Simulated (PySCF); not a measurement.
NMR shielding calculation, with input and output: C7H10

- system: C7H10
- method: GIAO PBE/pcSseg-1 NMR shielding, non-relativistic, gas phase (PySCF 2.14.0)

The geometry comes from this level: GFN2-xTB, MD frame at 6225 fs, 400 K. Figures and captions count atoms from 1; the log counts them from 0 in places.

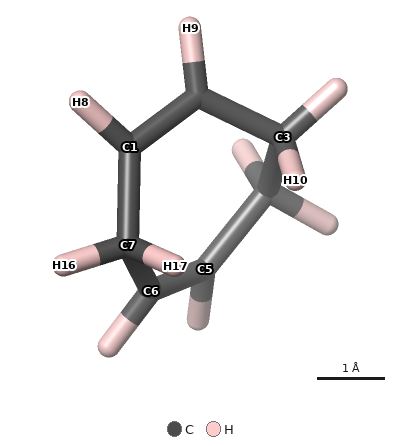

The input geometry (stick view, seen at a tilt; atoms are numbered from 1 in the order of the input). Bond lengths as drawn: C–C 1.30 to 1.55 Å and C–H 1.04 to 1.12 Å.

Results in brief

- outcome: converged
- total energy: −272.286131 hartree
- HOMO: −5.61 eV
- LUMO: −0.65 eV
- dipole moment: 0.21 D
- isotropic shielding, C: 36.4 to 153.2 ppm
- isotropic shielding, H: 25.3 to 29.6 ppm
- hardware: 1 CPU thread, shared host
- wall time: 29 s
- peak memory: 0.63 GiB

Input file
```
{"job": {"kind": "nmr", "xc": "PBE", "basis": "pcSseg-1", "pop": false}, "charge": 0, "multiplicity": 1}
C      6.121164    -2.325565    -4.936240
C      5.415871    -3.429453    -5.271269
C      4.050613    -3.644628    -4.729908
C      3.089693    -2.594378    -5.353825
C      3.370026    -1.139129    -5.029799
C      4.418938    -0.619541    -4.453409
C      5.739872    -1.228756    -3.991772
H      7.063723    -2.452813    -5.389868
H      5.868646    -4.138898    -5.874995
H      4.264561    -3.481057    -3.637770
H      3.696017    -4.670304    -4.872724
H      2.061976    -2.677815    -4.990699
H      3.022033    -2.640813    -6.471023
H      2.664798    -0.322819    -5.244938
H      4.427361     0.448303    -4.400831
H      6.499157    -0.482198    -3.973403
H      5.628814    -1.598750    -2.972107
```

The first line tells a small driver script what to run in PySCF; the rest is the geometry in Å.

Run as:
```bash
OMP_NUM_THREADS=1 python <driver script> task.json out
```

The program's output
```
coarse grid: 13808 points
cycle   1  E = -272.1204872082  dE =  6.878e-01  |g| = 6.004e-01  |ddm| = 3.816e+00
cycle   2  E = -272.0014291788  dE =  1.191e-01  |g| = 9.029e-01  |ddm| = 1.542e+00
cycle   3  E = -272.2227975612  dE = -2.214e-01  |g| = 8.821e-02  |ddm| = 1.060e+00
cycle   4  E = -272.2244756444  dE = -1.678e-03  |g| = 2.223e-02  |ddm| = 1.304e-01
cycle   5  E = -272.2245186600  dE = -4.302e-05  |g| = 1.780e-02  |ddm| = 3.143e-02
cycle   6  E = -272.2245929843  dE = -7.432e-05  |g| = 4.968e-03  |ddm| = 1.721e-02
cycle   7  E = -272.2245992753  dE = -6.291e-06  |g| = 1.253e-03  |ddm| = 5.514e-03
final grid: 132176 points
cycle   8  E = -272.2860757588  dE = -5.182e-05  |g| = 1.430e-02  |ddm| = 4.818e-02
cycle   9  E = -272.2859744785  dE =  1.013e-04  |g| = 2.410e-02  |ddm| = 3.656e-02
cycle  10  E = -272.2861209667  dE = -1.465e-04  |g| = 6.030e-03  |ddm| = 2.587e-02
cycle  11  E = -272.2861307260  dE = -9.759e-06  |g| = 9.965e-04  |ddm| = 5.831e-03
cycle  12  E = -272.2861309786  dE = -2.526e-07  |g| = 1.359e-04  |ddm| = 1.213e-03
cycle  13  E = -272.2861309827  dE = -4.127e-09  |g| = 5.420e-05  |ddm| = 1.798e-04
cycle  14  E = -272.2861309834  dE = -6.951e-10  |g| = 1.267e-05  |ddm| = 5.684e-05
```

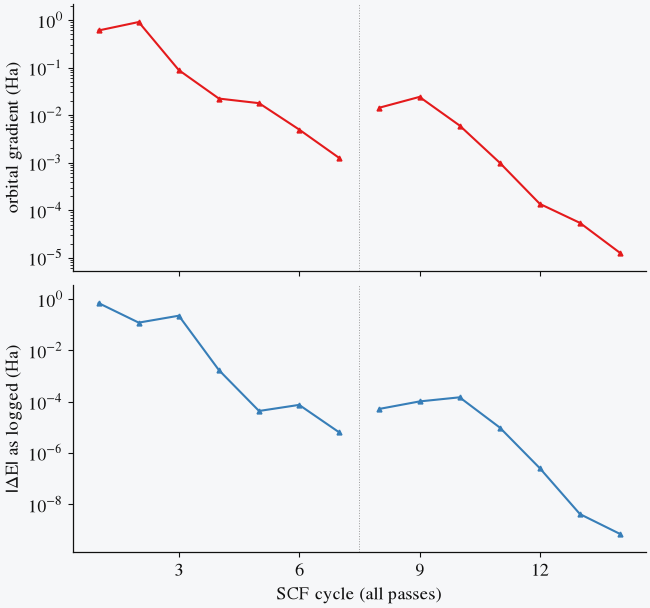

Convergence of the self-consistent field: orbital gradient and size of the energy change against the SCF cycle. The dotted line marks the change from a coarse to the final integration grid. The first 7 cycles use a coarse grid, the final grid takes over at cycle 8, and the field converges after 14 cycles in all.

```
converged SCF energy = -272.2861309834

GIAO shielding tensors (ppm)
atom      isotropic    diamagn.    paramagn.     s11        s22        s33       span
  0 C       40.990     233.895    -192.905    -79.473     54.971    147.473    226.946
  1 C       36.371     257.509    -221.138    -86.885     48.335    147.664    234.549
  2 C      150.457     242.083     -91.626    137.794    154.724    158.854     21.060
  3 C      152.054     258.159    -106.105    139.656    152.016    164.490     24.834
  4 C       44.135     260.662    -216.527    -66.595     63.794    135.206    201.801
  5 C       52.006     252.902    -200.896    -50.030     57.005    149.044    199.075
  6 C      153.228     243.076     -89.848    136.120    153.218    170.347     34.227
  7 H       25.584      10.705      14.879     22.884     23.695     30.172      7.288
  8 H       25.471      19.202       6.269     23.040     25.107     28.266      5.226
  9 H       27.451      34.175      -6.724     24.283     27.578     30.493      6.210
 10 H       29.387      28.261       1.126     25.047     27.549     35.565     10.519
 11 H       29.099      39.867     -10.767     24.658     27.822     34.818     10.160
 12 H       28.898      26.716       2.181     25.184     27.280     34.230      9.046
 13 H       25.274      39.928     -14.654     22.086     24.933     28.803      6.718
 14 H       26.209      39.468     -13.259     23.207     26.491     28.929      5.721
 15 H       29.559      25.690       3.869     25.738     28.422     34.518      8.780
 16 H       28.285      33.038      -4.753     25.354     26.513     32.988      7.634
```

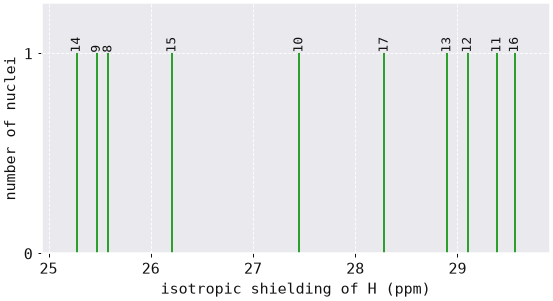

Isotropic shieldings of the hydrogen nuclei in this fixed geometry, labelled by atom number; shielding grows to the right, so chemical shift grows to the left. The least shielded is H14 (25.3 ppm), the most shielded H16 (29.6 ppm).

Hardware used: one thread of AMD EPYC 7B13. The machine was shared with other jobs.
